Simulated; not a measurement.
# The network of 70SiO₂–30Na₂O (mol %) glass

A 70SiO₂–30Na₂O (mol %) glass at 2.36 g/cm³. The cell comes from a melt at 4000 K, run with the pair potential of Pedone and co-workers (2006) and cooled to 300 K at 60 K/ps. After that cell and atoms were relaxed with PBE, which took the density from 2.47 to 2.36 g/cm³.

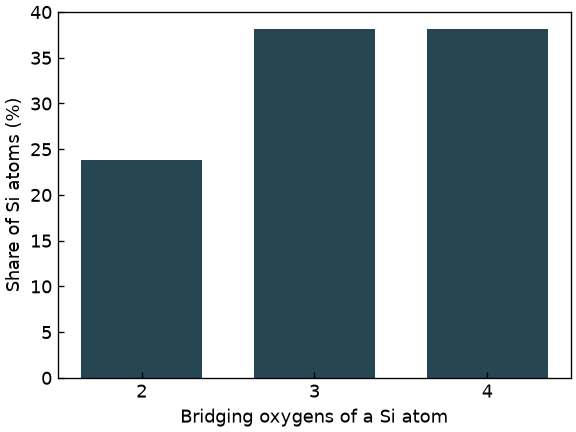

All 21 Si atoms have four oxygen neighbours. Bonds to Na aren't counted here. An oxygen bridges where it is bound to two or more Si atoms: 33 of the 51 oxygens do, 18 hang on one such atom. On average a Si atom has 3.14 bridging oxygens. The composition alone fixes this mean: with 51 oxygens for 21 fourfold Si atoms and no oxygen left over, it has to be 8 − 2 × 51/21 = 3.14. The spread about it is the melt's doing. Neighbouring units (each a Si atom with its oxygens) share one corner each, never an edge.

Values given without a source come from calculations.

Cost of the run (cell relaxation, PBE, Na6Si7O17, 90 atoms, k-mesh 1×1×1, cutoff 420 eV): 2.5 min of wall time on 8 threads of Intel Xeon at 2.70GHz, shared host.
